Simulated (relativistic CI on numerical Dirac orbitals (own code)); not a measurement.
## V³⁺: relativistic CI calculation

System: V³⁺.
Method: Dirac-Coulomb-Breit CI, KLI orbitals optimised for each configuration, model QED (radiative potential, 1s self-energy scaled to tabulated hydrogen-like ionisation energies), multiplet model of core-to-valence dipole absorption in a parametric crystal field (relativistic CI on numerical Dirac orbitals, in-house).

Results in brief:

| quantity | value |
| --- | --- |
| outcome | converged |
| hardware | 1 CPU thread, shared host |

Notes:

Caveats: free-ion energies, so absolute edge positions are off by a few eV from solids; core and valence shell share one n, so the strongest features autoionise and are far broader and can lie several eV off in experiment.

Input file:
```
atom V  Z=23  charge=3  electrons=20
nucleus A=51  rms_radius_fm=3.6002
hamiltonian dirac-coulomb  breit=on  qed=on  c_scale=1
orbitals kli  potential=per-configuration
slater_scale 1
correlation none
mixing on
configurations
  [Ar] 3d2
  [Ne] 3s2 3p5 3d3
end
absorption M2,3 T=80 lorentz=0.8 gauss=0.3
crystal_field Oh 10Dq=14500
```

The program writes its results to a structured record and prints no log; tables and figures of this report are taken from that record.

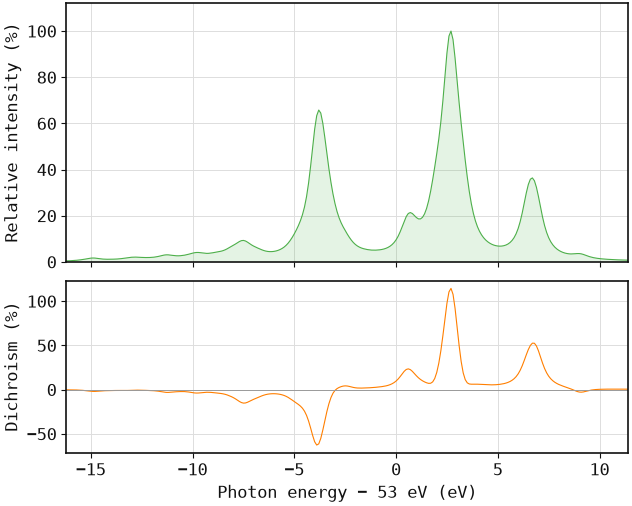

*M₂,₃ X-ray absorption of V³⁺, [Ar] 3d², in a field of Oh symmetry with 10Dq = 14,500 cm⁻¹. Multiplet model: relativistic Dirac–Coulomb–Breit theory, one configuration a step, Slater integrals scaled by 1, 80 K, Voigt broadening (Lorentzian 0.8 eV, Gaussian 0.3 eV full widths), computed with a radial Dirac CI code. Dichroism is for the ground state at zero temperature, magnetised by an exchange field of 10 meV on Sz.*

The main maxima lie at 45.5 eV (9), 49.2 eV (66), 53.7 eV (21), 55.7 eV (100) and 59.7 eV (36), heights in % of the largest; the centroid is at 53.4 eV. The ground state has S = 1.00. The circular dichroism (Δm = −1 less Δm = +1) is largest at 55.7 eV, 115 % of the isotropic maximum. The magnetised ground state has ⟨Lz⟩ = 1.44 and ⟨Sz⟩ = −1.00.

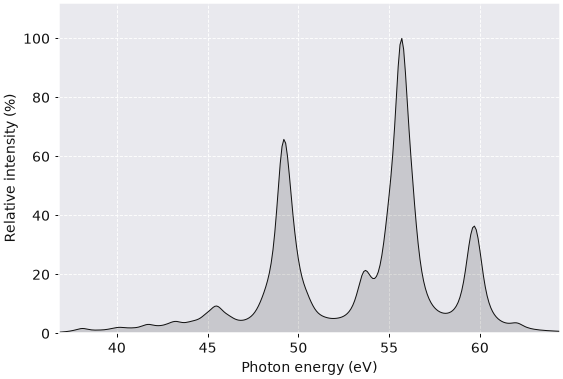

*M₂,₃ X-ray absorption of V IV (V³⁺), [Ar] 3d², in a field of Oh symmetry with 10Dq = 14,500 cm⁻¹.*

The ground state has S = 1.00.
